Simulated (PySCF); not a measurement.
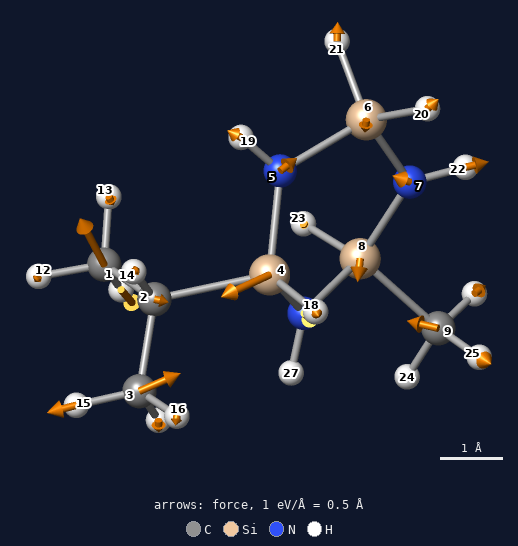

Starting geometry of C4H17N3Si3 with the computed forces as orange arrows. A ball-and-stick model, seen at a tilt.

The start comes from GFN2-xTB. Its atoms were then displaced at random by about 0.01 Å.

Computed with PySCF, PBE0-D3(BJ)/def2-SVP geometry optimisation, gas phase. 

### Is this structure relaxed? If not, where do the atoms go?

It isn't relaxed: the largest force vector, on a C atom, is 2.42 eV/Å. The final displacements have little in common with the starting forces (cosine between the two patterns 0.07). After 16 geometry steps the energy has fallen by 33.2 kJ/mol. An H atom moves most after the best rigid fit: 0.93 Å. By element the largest moves are H 0.93 Å, N 0.35 Å, C 0.27 Å, Si 0.17 Å. Some distances before and after: C–Si 1.941 → 1.888 Å, C–H 1.054 → 1.103 Å, N–Si 1.698 → 1.739 Å, H–Si 1.473 → 1.500 Å. Among the angles between lasting bonds that change: H–Si–H 112.1° → 106.5°, Si–N–Si 125.0° → 130.0°, Si–N–Si 125.8° → 121.7°. Among other motions, torsion angles change about N–Si by about 30°, N–Si by about 30°.

Time and hardware: the PBE0-D3(BJ)/def2-SVP geometry optimisation behind this (27 atoms in its input) took 28 min (wall time) on one thread of Intel Xeon at 2.5 GHz, with a peak memory of 1.1 GiB. The host was shared with other jobs, which can slow a run.
